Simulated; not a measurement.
```xyz
8

B     0.0714   -0.2685    0.0377
Cl    0.0191   -0.7672    1.7982
H     1.1344   -0.0676   -0.4975
O    -1.0743   -0.3083   -0.6614
H    -1.8299   -0.6527   -0.1394
O    -0.2914    2.2276    0.6614
H    -1.0857    1.9507    0.1586
H    -0.3900    1.7551    1.5289
```

Not at a stationary point (largest force 0.9 eV/Å).

Method: RKS LDA/def2-SVP.

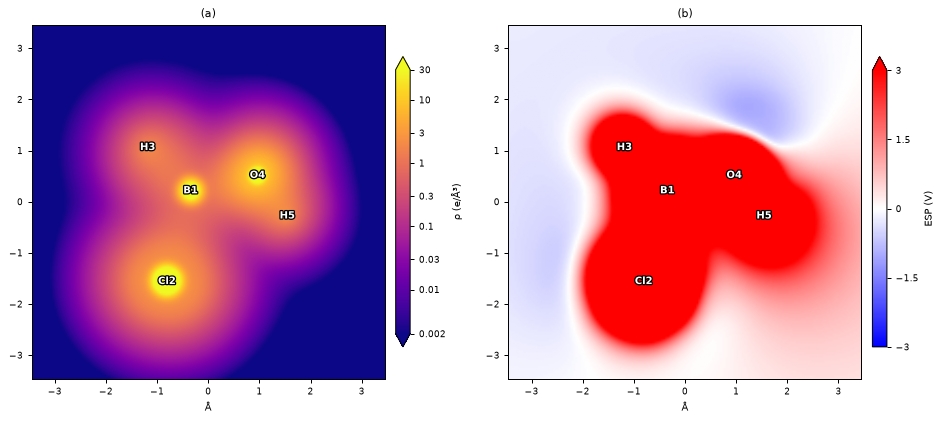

BClH₂O···H₂O. (a) total electron density; (b) electrostatic potential on the plane of atoms Cl2, B1 and O4.

Question: What do the fields say about this system?

Answer:
- The section cuts through B, Cl, H and O sites.
- B–O (1.34 Å): ρ is about 2.2 e/Å³ halfway.
- B–Cl (1.83 Å): ρ is about 1.1 e/Å³ halfway.
- O–H (0.98 Å): the density is about 3.5 e/Å³ at the midpoint.
- B–H (1.21 Å): the density is about 1.2 e/Å³ at the midpoint.
- Outside the dense part of the complex the potential is most negative (−1.0 V) near O4.

Time and hardware: the LDA/def2-SVP relaxation behind this (8 atoms in its input) took 15 s (wall time) on one thread of Arm Neoverse V1, with a peak memory of 0.14 GiB. The host was shared, and the program was a development build.
